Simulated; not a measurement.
# TiH: a trial structure relaxed, part 2 of 2

Where does this trial cell of TiH go when cell and atoms are let free?

DFT PBE, scalar-relativistic, plane waves, PAW.

### Step 4. Another rough relaxation

The end of the coarse run is made exact in the group found at a tolerance of 0.06 Å and reduced to its primitive cell.

Input file input.yaml:

```yaml
crystal:
  lattice:
    - [2.8860748999, 0.0, 0.0]
    - [-1.4430374499, 2.4994141805, 0.0]
    - [0.0, 0.0, 3.5092548408]
  atoms:
    - { symbol: Ti, position: [0.0, 0.0, 0.0] }
    - { symbol: H, position: [0.0, 0.0, 0.5] }
basis:
  ecutwfc: 420
kpoints:
  mp_grid: { grid: [6, 6, 6] }
hamiltonian:
  xc: pbe
scf:
  occupations: { method: gaussian, width: 0.1 }
  lower_state_search: "off"
output:
  forces: true
  stress: true
  eigenvalues: true
relax:
  adjacent_minimum: "off"
  f_tol: 0.04
  max_steps: 70
  cell: { stress_tol: 0.4 }
```

Run with:

```sh
dft run input.yaml --threads 1 --pin off --max-ram 2560MiB --backend cpu --events-out ev --progress --plain --runs-dir out
```

The program printed (excerpt; [...] marks lines left out):

```text
[...]
relax step   2: F+E_penalty+E_count = -2514.57647349 eV  Δ(F+E_penalty+E_count) = -2.298e-9 eV  max|allowed force component| = 1.589e-33 eV/Å  Δτ_max = 0.0000 Å  P = -0.007 GPa  Ω = 25.314 Å³  stress off target by 3.00e-1 GPa  SCF on the basis re-selected at this cell (its energy is not [...]
SCF converged after 7 iterations
Free energy (F): -2514.576473 eV
[...]
E sigma→0 (E₀):  -2514.571162 eV
Entropy (-TS):   -0.010622 eV (-5.311 meV/atom)
Fermi energy:    8.508212 eV
[...]
--- Forces (eV/Å), atoms counted from 1 ---
  atom   1  Ti    -0.00000000     0.00000000     0.00000000
  atom   2  H      0.00000000     0.00000000     0.00000000
[...]
--- Stress (GPa, compression-positive) ---
       -0.160348       0.000000       0.000000
       -0.000000      -0.160348       0.000000
        0.000000       0.000000       0.300398
  P = ⅓ Tr σ = -0.0068 GPa (-0.068 kbar)
--- Band table (eV; the first three rows and the last of 28) ---
  k-point 0: bands = ["-48.2800", "-24.4992", "-24.2478", "-24.2478", "1.4027", "5.9751", "9.5185", "9.5185", "11.3142", "11.3142", "15.5650"]
[...]
--- Relaxed structure (1 steps of the walk, 1 accepted, 1 SCFs on fresh bases) ---
  F+E_penalty+E_count = -2514.57647349 eV   max|allowed force component| = 1.589e-33 eV/Å   (the final SCF, on the basis selected at the relaxed cell)
  cell:  # Å, volume = 25.3140 Å³
    - [2.886074899878043, -2.886758931936111e-11, 0.0]
    - [-1.4430374499140215, 2.4994141805334493, 0.0]
    - [0.0, 0.0, 3.5092548408]
  atoms:
    - { symbol: Ti, position: [0.0, 0.0, 0.0] }
    - { symbol: H, position: [0.0, 0.0, 0.5] }
```

It took 1.2 s on 1 thread of Intel Xeon Platinum 8488C (Sapphire Rapids), shared host; peak memory 0.35 GiB.

### Step 5. Spin check on a coarse mesh

Changes to input.yaml since step 4:

```diff
@@ -6,3 +6,3 @@
   atoms:
-    - { symbol: Ti, position: [0.0, 0.0, 0.0] }
+    - { symbol: Ti, position: [0.0, 0.0, 0.0], spin: 1.0 }
     - { symbol: H, position: [0.0, 0.0, 0.5] }
@@ -21,6 +21,4 @@
   eigenvalues: true
-relax:
-  adjacent_minimum: "off"
-  f_tol: 0.04
-  max_steps: 70
-  cell: { stress_tol: 0.4 }
+  populations: true
+magnetization:
+  spin_polarized: true
```

Run with:

```sh
dft run input.yaml --threads 1 --pin off --max-ram 2560MiB --backend cpu --events-out ev --progress --plain --runs-dir out
```

The program printed (excerpt; [...] marks lines left out):

```text
[...]
SCF converged after 18 iterations
Magnetization: 0.0000 μB (6.5000 up, 6.5000 down)
Absolute magnetization: 0.0000 μB (∫|ρ↑−ρ↓|, with the PAW one-centre terms)
Spin contamination: 0.0000 ħ² per cell (⟨S²⟩ above its minimum at these occupations)
Per-site moments (μB) at R_I (Å): [(5.147793719919583e-6, 0.7237838109150001), (-7.152483837374314e-8, 0.7237838109150001)]
Free energy (F): -2514.576473 eV
[...]
E sigma→0 (E₀):  -2514.571162 eV
Entropy (-TS):   -0.010622 eV (-5.311 meV/atom)
Fermi energy:    8.508210 eV
[...]
--- Forces (eV/Å), atoms counted from 1 ---
  atom   1  Ti     0.00000000     0.00000000     0.00000000
  atom   2  H      0.00000000     0.00000000     0.00000000
[...]
--- Stress (GPa, compression-positive) ---
       -0.160356      -0.000000       0.000000
        0.000000      -0.160356       0.000000
        0.000000       0.000000       0.300410
  P = ⅓ Tr σ = -0.0068 GPa (-0.068 kbar)
--- Band table (eV; the first three rows and the last of 56) ---
  k-point 0 ↑: bands = ["-48.2800", "-24.4993", "-24.2478", "-24.2478", "1.4027", "5.9751", "9.5185", "9.5185", "11.3142", "11.3142", "15.5650"]
[...]
--- Löwdin populations: 2 sites ---
  site symbol       q [e]    m [muB]
     0     Ti     11.6141     0.0000
     1      H      1.3002    -0.0000
  spilling = 0.006590 (of n_electrons = 13.000000)
```

It took 1.6 s on 1 thread of Intel Xeon Platinum 8488C (Sapphire Rapids), shared host; peak memory 0.34 GiB.

Per atom:

```tsv
atom	Löwdin electrons
Ti1	11.61
H2	1.30
```

The same cell is solved with trial moments on Ti. The largest site moment that stays is 0.00 μB and the cell's total 0.00 μB. The workflow keeps spin only above 0.25 μB on a site, so the next run goes without spin.

### Step 6. Relaxation on the finer mesh

The end of the coarse run is made exact in the group found at a tolerance of 0.06 Å and reduced to its primitive cell.

Input file input.yaml:

```yaml
crystal:
  lattice:
    - [2.8860748999, 0.0, 0.0]
    - [-1.4430374499, 2.4994141805, 0.0]
    - [0.0, 0.0, 3.5092548408]
  atoms:
    - { symbol: Ti, position: [0.0, 0.0, 0.0] }
    - { symbol: H, position: [0.0, 0.0, 0.5] }
basis:
  ecutwfc: 420
kpoints:
  mp_grid: { grid: [24, 24, 16] }
hamiltonian:
  xc: pbe
scf:
  occupations: { method: gaussian, width: 0.1 }
output:
  forces: true
  stress: true
  eigenvalues: true
  write_density: true
  write_potential: true
  elf: true
  volumetric_format: npy
relax:
  adjacent_minimum: "off"
  f_tol: 0.01
  max_steps: 80
  cell: { stress_tol: 0.05 }
```

Run with:

```sh
dft run input.yaml --threads 1 --pin off --max-ram 2560MiB --backend cpu --events-out ev --progress --plain --runs-dir out
```

The program printed (excerpt; [...] marks lines left out):

```text
Warning: RAYON_NUM_THREADS=1 ignored (pool sized by the plan → 1); use --threads N
[...]
[... 4 set-up lines as earlier in the session ...]
[...]
Crystal: 2 atoms, lattice volume = 25.314 Å³
Basis set: ecut = 420 eV, 491 PW (Γ), exchange–correlation on 40×40×48 points (8 copies of the dense FFT grid, shifted against one another)
Bands: 11, of which v1, the nominal top of the filled ones, is band 7 counted from 1 (6 counted from 0)
Symmetry: 24 space group operations
Space group: P6/mmm (ITA 191), of the structure as read, at distance tolerance 2.9e-5 Å
k-points: 549 of 9216
[...]
SCF iter   1: F=—  HF=-2514.590491 eV  |F-HF|=—  |Δ(HF+E_count)|=         —  Δρ=1.26e-2  dr2=4.67e-2  ethr=1.77e-3  ⟨swp⟩=4.3  Hψ=31843  notcnv=0
[...]
  atom   2  H     -0.00000000    -0.00000000     0.00000000
[...]
--- Stress (GPa, compression-positive) ---
        0.000743      -0.000000       0.000000
       -0.000000       0.000743       0.000000
        0.000000       0.000000      -0.008272
  P = ⅓ Tr σ = -0.0023 GPa (-0.023 kbar)
--- Band table (eV; the first three rows and the last of 549) ---
  k-point 0: bands = ["-48.3569", "-24.5796", "-24.3269", "-24.3269", "1.3582", "5.9249", "9.4563", "9.4563", "11.2305", "11.2305", "15.5292"]
[...]
--- Relaxed structure (3 steps of the walk, 3 accepted, 1 SCFs on fresh bases) ---
  F+E_penalty+E_count = -2514.57371916 eV   max|allowed force component| = 2.329e-31 eV/Å   (the final SCF, on the basis selected at the relaxed cell)
  cell:  # Å, volume = 25.4289 Å³
    - [2.8929294831415775, -2.8936151540218116e-11, 0.0]
    - [-1.4464647415457295, 2.50535042377206, 0.0]
    - [0.0, 0.0, 3.5084983457444348]
  atoms:
    - { symbol: Ti, position: [-6.954169365024449e-37, -5.878849412182111e-40, 0.0] }
    - { symbol: H, position: [6.954169365024449e-37, 5.878849412182111e-40, 0.5] }
```

Wall time 27 s (1 thread of Intel Xeon Platinum 8488C (Sapphire Rapids), shared host); peak memory 0.54 GiB.

The steps of the relaxation:

| step | E - E(step 1) (eV/cell) | largest force component (eV/Å) | pressure (GPa) | volume (Å³) |
| --- | --- | --- | --- | --- |
| 1 | 0.0000 | 0.0000 | 0.25 | 25.31 |
| 2 | 0.0000 | 0.0000 | -0.13 | 25.48 |
| 3 | -0.0001 | 0.0000 | 0.00 | 25.43 |
| 4 | -0.0001 | 0.0000 | 0.00 | 25.43 |

Step 1 is the start. Step 4 repeats the geometry before it on a plane-wave basis chosen anew for that cell, so its energy need not be comparable with the rows above.

|  | before | after | change |
| --- | --- | --- | --- |
| a (Å) | 2.886 | 2.893 | +0.2 % |
| b (Å) | 2.886 | 2.893 | +0.2 % |
| c (Å) | 3.509 | 3.508 | 0.0 % |
| volume (Å³/atom) | 12.66 | 12.71 | +0.5 % |
| shortest distance (Å) | 1.755 | 1.754 | 0.0 % |
| space group (0.01 Å) | P6/mmm | P6/mmm | same |

Forces and stress were held to the start's 24 operations: a distortion of lower symmetry was not tested.

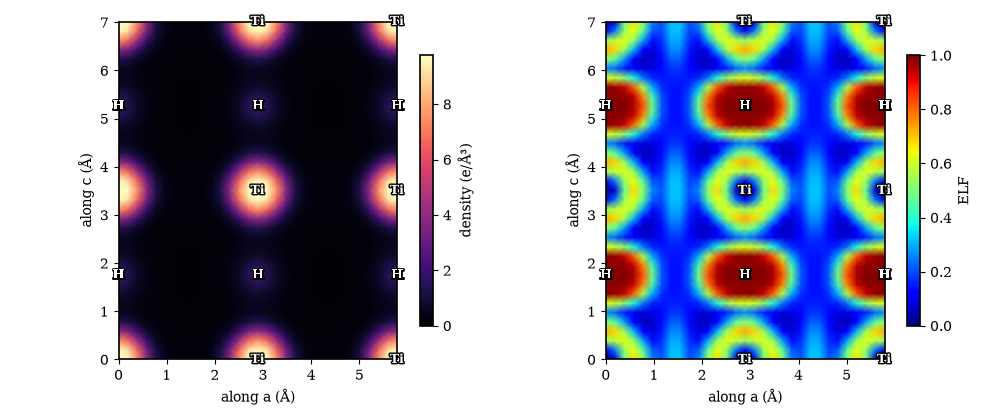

Density (left) and ELF (right) in a lattice plane of the grid's cell (edges 2.89 and 3.51 Å, at 0.000 of the third edge), which holds Ti and H. Only atoms in the plane are labelled. Both are smooth fields of the valence electrons: close to the nuclei they are not physical.

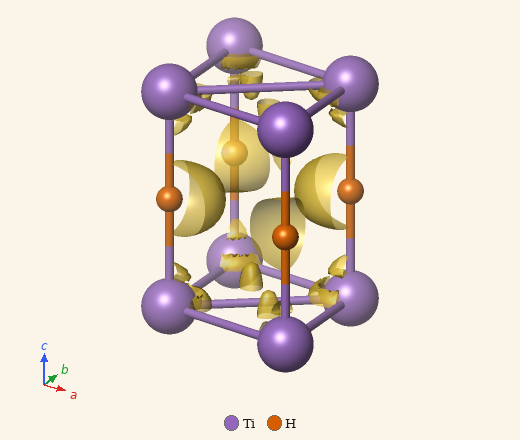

Surface of ELF = 0.63, drawn in one cell.

Maxima of ELF outside the ion cores: 1.00 at H; 0.69 between the atoms, 1.7 Å from Ti.

### Step 7. Variant: xc pbesol, ecutwfc left out

Input file input.yaml:

```yaml
crystal:
  lattice:
    - [2.8929294831, 0.0, 0.0]
    - [-1.4464647415, 2.5053504238, 0.0]
    - [0.0, 0.0, 3.5084983457]
  atoms:
    - { symbol: Ti, position: [0.0, 0.0, 0.0] }
    - { symbol: H, position: [0.0, 0.0, 0.5] }
kpoints:
  mp_grid: { grid: [24, 24, 16] }
hamiltonian:
  xc: pbesol
scf:
  occupations: { method: gaussian, width: 0.1 }
output:
  forces: true
  eigenvalues: true
  stress: true
```

Run with:

```sh
dft run input.yaml --threads 1 --pin off --max-ram 2560MiB --backend cpu --events-out ev --progress --plain --runs-dir out
```

The program printed (excerpt; [...] marks lines left out):

```text
Warning: RAYON_NUM_THREADS=1 ignored (pool sized by the plan → 1); use --threads N
[...]
[... 3 set-up lines as earlier in the session ...]
Functional definition: PBEsol
[...]
Crystal: 2 atoms, lattice volume = 25.429 Å³
Basis set: ecut = 420 eV, 491 PW (Γ), exchange–correlation on 40×40×48 points (8 copies of the dense FFT grid, shifted against one another)
Bands: 11, of which v1, the nominal top of the filled ones, is band 7 counted from 1 (6 counted from 0)
[... 2 set-up lines as earlier in the session ...]
k-points: 549 of 9216
[...]
SCF iter   1: F=—  HF=-2488.563484 eV  |F-HF|=—  |Δ(HF+E_count)|=         —  Δρ=1.48e-2  dr2=5.38e-2  ethr=1.77e-3  ⟨swp⟩=4.3  Hψ=31890  notcnv=0
[...]
SCF iter   6: F=-2488.545514 eV  HF=-2488.545514 eV  |F-HF|=5.73e-10  |Δ(HF+E_count)|=   2.63e-9  Δρ=1.78e-6  dr2=7.06e-10  ethr=5.20e-11  ⟨swp⟩=2.6  Hψ=20273  notcnv=0
[...]
SCF converged after 6 iterations
Free energy (F): -2488.545514 eV
[...]
E sigma→0 (E₀):  -2488.541469 eV
Entropy (-TS):   -0.008091 eV (-4.046 meV/atom)
Fermi energy:    8.344608 eV
[...]
--- Forces (eV/Å), atoms counted from 1 ---
  atom   1  Ti     0.00000000     0.00000000     0.00000000
  atom   2  H      0.00000000    -0.00000000     0.00000000
[...]
--- Stress (GPa, compression-positive) ---
       -3.325485      -0.000000       0.000000
       -0.000000      -3.325485       0.000000
        0.000000       0.000000      -2.613605
  P = ⅓ Tr σ = -3.0882 GPa (-30.882 kbar)
--- Band table (eV; the first three rows and the last of 549) ---
  k-point 0: bands = ["-48.2535", "-24.5777", "-24.3196", "-24.3196", "1.2503", "5.8380", "9.3399", "9.3399", "11.0910", "11.0910", "15.3291"]
[...]
```

Wall time 5.1 s (1 thread of Intel Xeon Platinum 8488C (Sapphire Rapids), shared host); peak memory 0.49 GiB.

```tsv
run	ending	energy change	pressure (GPa)	gap (eV)	force (eV/Å)	cycles	time
step 6	converged	-	0.0	0.00	0.00	-	27 s
variant	converged	not comparable	-3.1	0.00	0.00	6	5.1 s
```

A change of functional puts the total energy on another scale; the pressure goes from 0.0 to -3.1 GPa. At this fixed cell a lower pressure means that this functional prefers a smaller volume than the reference.

### Step 8. Results

The summary covers parts 1 to 2. Changes of volume or cell count from the first structure of part 1.

| quantity | value |
| --- | --- |
| symmetry at the end (tolerance 0.05 Å) | space group P6/mmm (No. 191) |
| conventional cell | a = 2.893 Å, b = 2.893 Å, c = 3.508 Å, α = 90.00°, β = 90.00°, γ = 120.00° |
| volume | 12.71 Å³/atom |
| energy over the elements (uncorrected; H, N, O, F and Cl as molecules) | +0.48 eV/atom |
| gap on the mesh | none (metal) |

**Reading.** The symmetry goes from space group P6mm (No. 183) to space group P6/mmm (No. 191), and the volume per atom grows by 6.2 % from the first guess. With a positive formation energy it can't be a ground state. No finished test with a distortion of lower symmetry is shown, so the end may be a saddle point. Other magnetic orders were not searched.
